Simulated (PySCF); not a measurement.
# C6H11P: what the fields show

The calculation's input:

```
{"job": {"kind": "uv", "xc": "PBE0", "basis": "def2-SVPD", "nstates": 8, "ntriplets": 3}, "charge": 0, "multiplicity": 1}
C     -2.017822     1.928749     1.366992
C     -1.624272     0.815387     1.140643
P     -1.044227    -0.849307     0.979941
C     -2.310480    -1.408787    -0.259426
C      0.347297    -0.493240    -0.215116
C      1.513202     0.192705     0.488827
C      2.660676     0.481016    -0.471329
H     -2.365485     2.908682     1.522227
H     -2.048728    -2.406624    -0.608684
H     -3.282527    -1.457414     0.228292
H     -2.366765    -0.727596    -1.107449
H      0.675541    -1.451185    -0.631753
H     -0.021459     0.129432    -1.036411
H      1.868141    -0.443916     1.303383
H      1.162487     1.128485     0.931776
H      2.332232     1.138380    -1.273930
H      3.030168    -0.441666    -0.914218
H      3.483261     0.963214     0.051269
```

Launched as:

```sh
OMP_NUM_THREADS=1 python probes_run.py task.json out
```

Geometry: GFN2-xTB.

Level of theory: PBE0/def2-SVPD, SCF density, gas phase (PySCF 2.14.0).

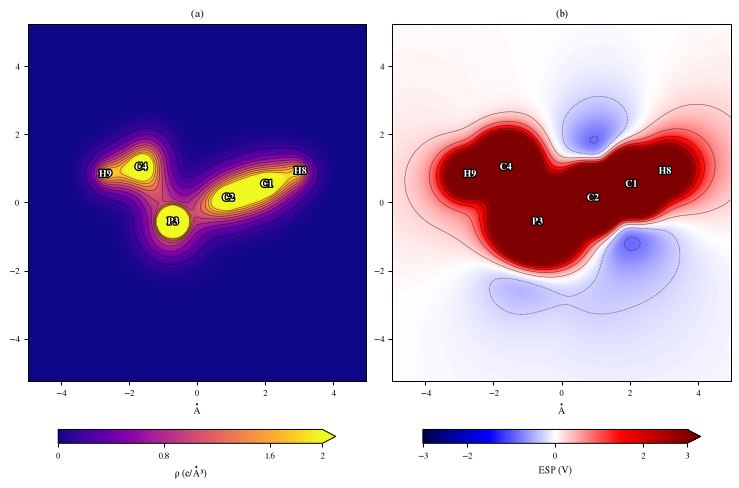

Figure 1. (a) total electron density; (b) molecular electrostatic potential on the plane of atoms C2, P3 and C4.

Question: Interpret the plot.

Answer: Atoms in the plane: C, P and H.
C–C (1.20 Å): the density is about 2.7 e/Å³ at the midpoint.
C–P (1.77 Å): ρ is about 1.2 e/Å³ halfway.
C–H (1.05 Å): the density is about 2.1 e/Å³ at the midpoint.
C–P (1.86 Å): the density is about 1.1 e/Å³ at the midpoint.
In this plane, outside the dense part of the molecule, the potential is most negative (−0.9 V) near C1.

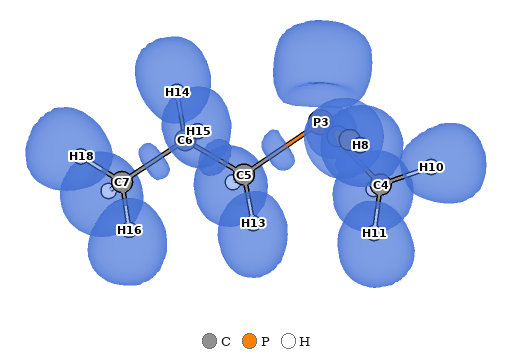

Figure 2. Isosurface of the ELF at 0.85 (blue), seen from one side. Only the valence region is drawn (cores and ρ < 0.01 e/Å³ removed).

Question: Where are the electrons localised?

Answer: The ELF exceeds this value in three regions between bonded C–C atoms (shared pairs), three regions between bonded C–P atoms (shared pairs), eleven regions around hydrogen nuclei and one lobe on P, pointing away from the bonds (lone pairs). Profiles from the grid: C–C (1.20 Å): the ELF peaks at about 0.85 between the atoms (a multiple bond). C–P (1.77 Å): the ELF peaks at about 0.95 between the atoms (a shared electron pair).

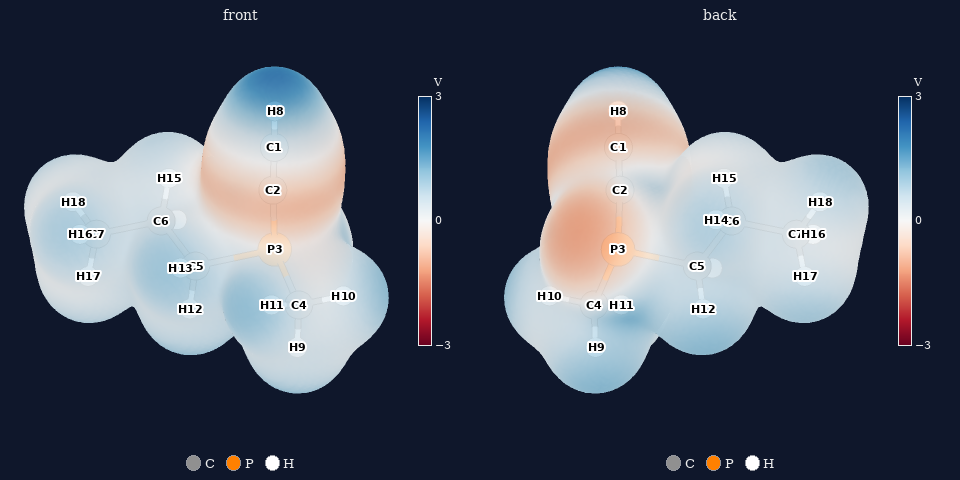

Figure 3. The molecular electrostatic potential painted on the density surface at 0.004 e/bohr³, seen from the front and from behind; the colour scale runs from red (negative) to blue (positive).

Question: Describe the electrostatic potential map.

Answer: The most negative region (about −1.2 V, or −28 kcal/mol for a unit charge) lies over P3, the most positive (about +2.0 V, or +46 kcal/mol for a unit charge) over H8.

Run time: the TDDFT PBE0/def2-SVPD run behind this (18 atoms in its input) took 2.4 min of wall time on one thread (processor not recorded).
